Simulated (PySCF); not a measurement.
CH$_{8}$O$_{2}$Si, SMILES `O.CO[SiH3]`.

Level of theory: B3LYP/6-311G** (PySCF), at a geometry from GFN2-xTB. The pair's geometry is semi-empirical, so its contact may be too short or too long.

Coordinates in Å:

```
O1      -2.6622    0.5117   -0.0383
H2      -2.7015    1.4420    0.1893
H3      -1.7287    0.2665   -0.0120
C4       0.1040   -1.7033   -0.0092
O5       0.0983   -0.3064    0.0687
Si6      1.3591    0.7189   -0.0134
H7       0.5554   -2.0368   -0.9459
H8      -0.9293   -2.0484    0.0354
H9       0.6650   -2.1321    0.8239
H10      0.6310    1.9676    0.1478
H11      2.0470    0.5972   -1.3003
H12      2.3206    0.4571    1.0602
```

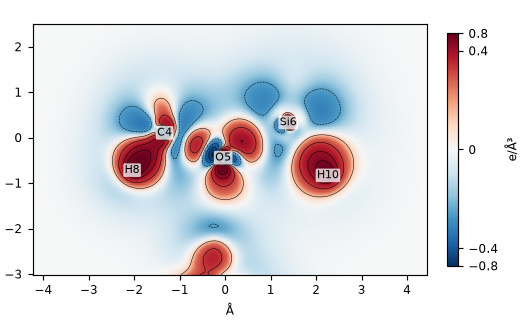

Deformation density (molecule less spherical, spin-averaged free atoms) in the plane of C4, O5, Si6, H8 and H10; colour scale in e/Å³, logarithmic beyond ±0.1; red: gain, blue: loss.

Q: How much density has each bond in this plane gained at its critical point, relative to the free atoms?

A: C4–H8: +0.75 e/Å³ at the bond critical point (bond length 1.09 Å, Mayer order 1.0). Si6–H10: +0.22 e/Å³ at the bond critical point (bond length 1.46 Å, Mayer order 0.9). O5–Si6: +0.06 e/Å³ at the bond critical point (bond length 1.63 Å, Mayer order 0.9); up to 0.6 Å beside the axis the gain reaches +0.37 e/Å³. C4–O5: −0.01 e/Å³ at the bond critical point (bond length 1.40 Å, Mayer order 0.9); up to 0.6 Å beside the axis the gain reaches +0.27 e/Å³. In all, 2.7 electrons gather in the regions of gain relative to the promolecule. A small or negative value marks a very polar bond, one between electron-rich atoms, whose free-atom densities already overlap strongly, a long bond to a heavier atom, or a closed-shell contact such as a hydrogen bond.

The PySCF run behind this (12 atoms in its input) took 14 s on one thread of Arm Neoverse V2. The host was shared, so the time is rough.
